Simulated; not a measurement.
```sh
dft run in.yaml --threads 2 --pin off --events-out ev --progress --plain --max-ram 4352MiB
```

```yaml
crystal:
  periodic: [false, false, false]
  atoms:
    - {symbol: C, position_ang: [-0.183977, 1.711538, -2.010621]}
    - {symbol: Si, position_ang: [0.459095, 0.329237, 0.528537]}
    - {symbol: C, position_ang: [0.075307, 1.141613, -0.974556]}
    - {symbol: C, position_ang: [-0.182270, -1.313754, 0.944495]}
    - {symbol: H, position_ang: [-0.413194, 2.216969, -2.928122]}
    - {symbol: H, position_ang: [1.342389, 1.054284, 1.455533]}
    - {symbol: H, position_ang: [0.662152, -1.990603, 1.128195]}
    - {symbol: H, position_ang: [-0.822285, -1.720340, 0.161596]}
    - {symbol: H, position_ang: [-0.737559, -1.251997, 1.889297]}
basis:
  gaussian: {orbitals: def2-TZVPP}
total_charge: 1
hamiltonian: {xc: pbe0, dispersion: d4}
output: {orbitals: {seedname: orbitals}}
```

Describe the molecule in this file.

It has 9 atoms: 3 carbon, 5 hydrogen and 1 silicon (C₃H₅Si⁺). The point group is Cs. Coordination: 2 C linear; 1 Si trigonal planar; 1 C tetrahedral.

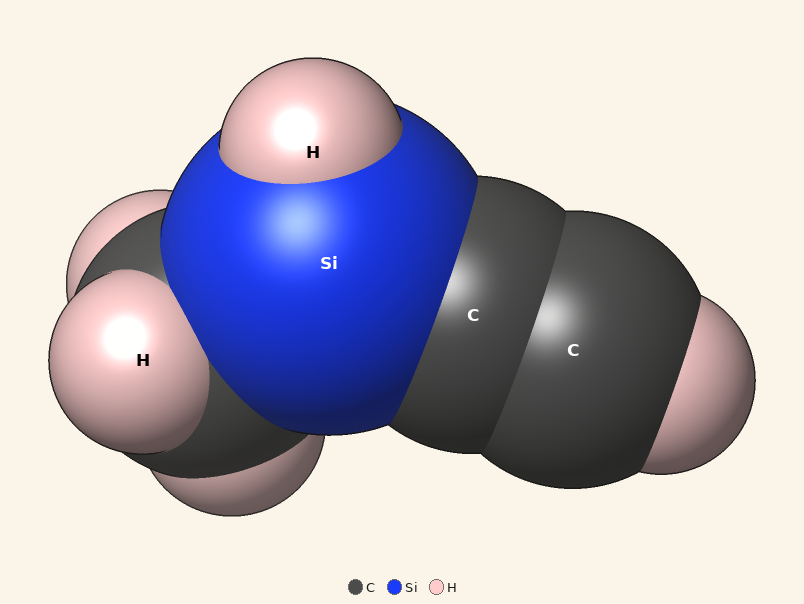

Run time: the PBE0-D4/def2-TZVPP run behind this (9 atoms in its input) took 2.7 s on 2 threads of Arm Neoverse V2. The host was shared, and the program was a development build.
